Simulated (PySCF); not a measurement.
## Electronic structure of C₃H₄F₂O₂ in real space

```
atom    x (Å)    y (Å)    z (Å)
   C   1.8017   0.0127   0.0796
   O   0.5357  -0.1227   0.7186
   C  -0.4854  -0.3601  -0.1332
   O  -1.0328   0.7568  -0.8599
   C  -1.7900   0.2411   0.1240
   F  -2.0370   0.9806   1.1997
   F  -2.9196  -0.3859  -0.2219
   H   1.7956   0.8640  -0.6043
   H   2.5171   0.1807   0.8801
   H   2.0559  -0.8986  -0.4690
   H  -0.4359  -1.2658  -0.7397
```

Geometry: GFN2-xTB.

Computed with PySCF, PBE0/pcSseg-1, SCF density, gas phase, non-relativistic.

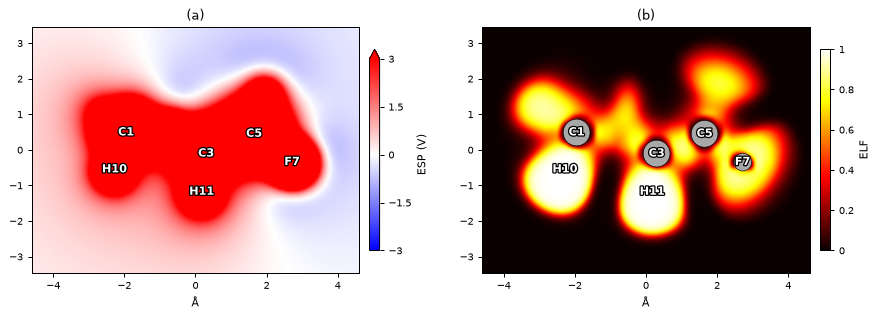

Figure 1. (a) electrostatic potential; (b) ELF on the plane of atoms C3, C5 and F7. Grey discs cover the atomic cores in the ELF map.

Describe what can be read from this map.

- The plane passes through C, F and H nuclei.
- C–F (1.34 Å): the ELF peaks at about 0.85 between the atoms (a polar covalent bond).
- C–C (1.46 Å): the ELF peaks at about 0.90 between the atoms (localised, covalent bonding).
- C–H (1.09 Å): the ELF climbs to about 1 towards the hydrogen, as it does in any bond to H; a covalent bond by its length.
- The ELF also peaks beside F7 and F6, away from the bonds: lone-pair regions.
- In this plane, outside the dense part of the molecule, the potential is most negative (−0.7 V) near F6, which lies off the plane.

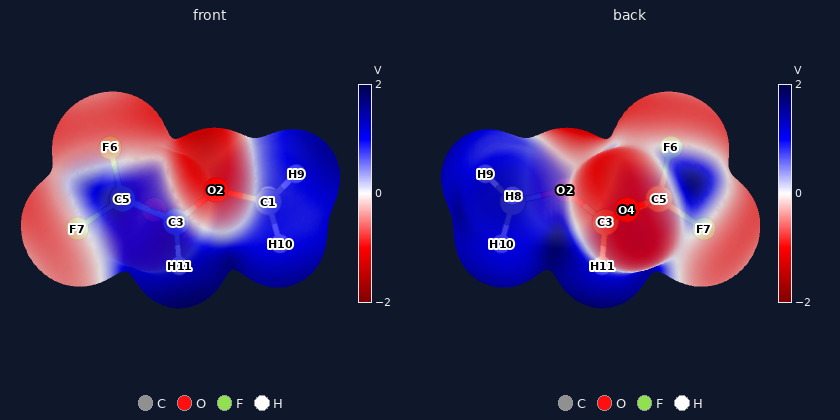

Figure 2. The molecular electrostatic potential painted on the density surface at 0.004 e/bohr³, seen from the front and from behind; red is negative and blue positive.

Which sites attract a positive test charge, and which a negative one?

A positive charge is drawn to the negative regions and a negative charge to the positive ones. The most negative region (about −1.3 V) lies over O2, the most positive (about +1.8 V) over C1, C3 and H11. O2 is a likely acceptor of a hydrogen bond.

What dipole moment does the calculation give?

Its dipole moment is 3.15 D.

Time and hardware: the PBE0/pcSseg-1 NMR shielding run behind this (11 atoms in its input) needed 17 s of wall time on one thread of Arm Neoverse V1, with a peak memory of 0.65 GiB. The host was shared with other jobs.
